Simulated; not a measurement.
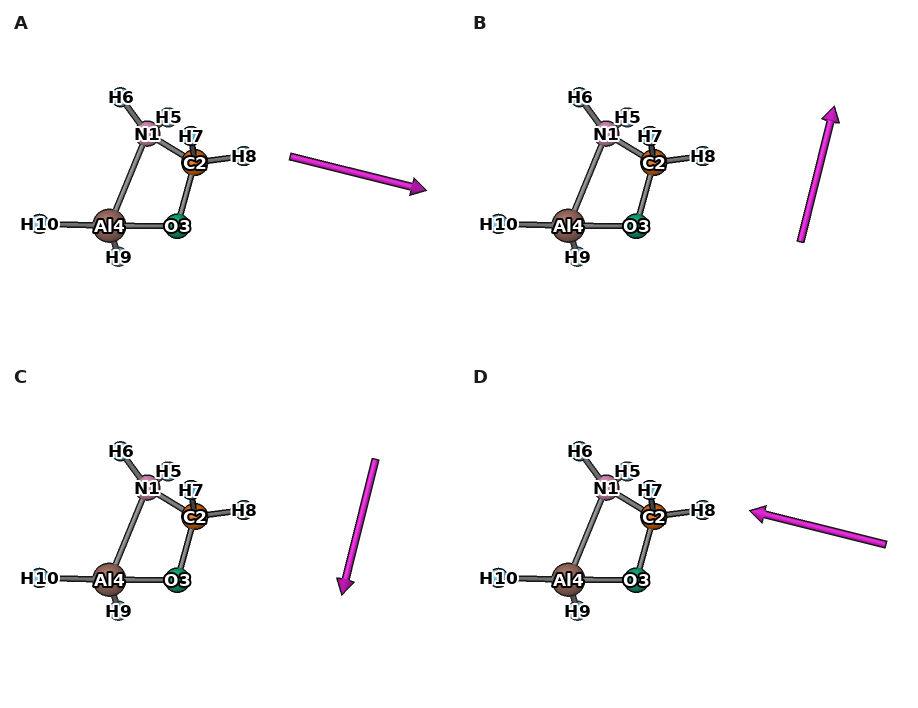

The same molecule four times, each with an arrow. Computed geometry: PBE0-D4/def2-TZVP optimisation. Properties computed with RKS PBE0-D4/def2-TZVP.

**Which arrow points along the dipole moment, from the negative to the positive end?**

B. The dipole moment is 4.83 D; it points from the side of H9, H10 to the side of H5, H6 (the outermost atoms at the two ends).

Run time: the PBE0-D4/def2-TZVP vibrational analysis behind this (10 atoms in its input) needed 2.2 min of wall time on 2 threads of Arm Neoverse V2. The host was shared, so the time is rough. The program was a development build.
